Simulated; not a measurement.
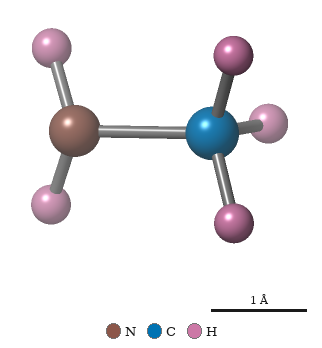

CH5N, before the relaxation. Style: ball-and-stick. Shown at a tilt.

It is one of the separated products of a reaction.

Method: RKS PBE0-D4/def2-TZVP.

The input:
```yaml
crystal:
  periodic: [false, false, false]
  atoms:
    - {symbol: N, position_ang: [-0.087564, 0.579093, 0.211780]}
    - {symbol: C, position_ang: [0.613709, 0.082211, -0.989912]}
    - {symbol: H, position_ang: [-0.830401, 1.223181, -0.050659]}
    - {symbol: H, position_ang: [0.566175, 1.065859, 0.820668]}
    - {symbol: H, position_ang: [1.371719, -0.631769, -0.673221]}
    - {symbol: H, position_ang: [1.077876, 0.901635, -1.538533]}
    - {symbol: H, position_ang: [-0.114394, -0.423278, -1.622057]}
basis:
  gaussian: {orbitals: def2-TZVP}
hamiltonian: {xc: pbe0, dispersion: d4}
relax: {f_tol: 0.005, max_steps: 200}
```

Launched with:
```bash
dft run in.yaml --threads 4 --pin off --events-out ev --progress --plain --max-ram 9574MiB
```

**Predict the outcome.**

H6 moves most after the best rigid fit: 0.043 Å. By element the largest moves are H 0.043 Å, C 0.028 Å, N 0.009 Å. Some distances before and after: N1–C2 1.477 → 1.453 Å, C2–H6 1.090 → 1.100 Å, N1–H3 1.018 → 1.012 Å. Among the angles between lasting bonds that change: N1–C2–H6 111.0° → 115.4°, H5–C2–H7 109.3° → 106.9°, H5–C2–H6 110.1° → 107.7°. The energy falls by 0.032 eV in 5 geometry steps. Largest force component: 0.93 eV/Å at the start, 0.0014 eV/Å at the end.

History of the run:

| step | E − E(0), eV | largest force component, eV/Å |
| --- | --- | --- |
| 0 | 0.0000 | 0.9331 |
| 1 | -0.0267 | 0.4891 |
| 2 | -0.0314 | 0.0604 |
| 3 | -0.0317 | 0.0248 |
| 4 | -0.0318 | 0.0066 |
| 5 | -0.0318 | 0.0014 |

The structure at the end:

```xyz
7

N    -0.0926    0.5714    0.2129
C     0.6028    0.1011   -0.9730
H    -0.8161    1.2330   -0.0371
H     0.5450    1.0564    0.8311
H     1.3703   -0.6193   -0.6810
H     1.0887    0.8826   -1.5755
H    -0.1010   -0.4282   -1.6194
```

A run of the PBE0-D4/def2-TZVP relaxation behind this (7 atoms in its input) took 3.2 s on 4 threads of Arm Neoverse V1. The host was shared, and the program was a development build.
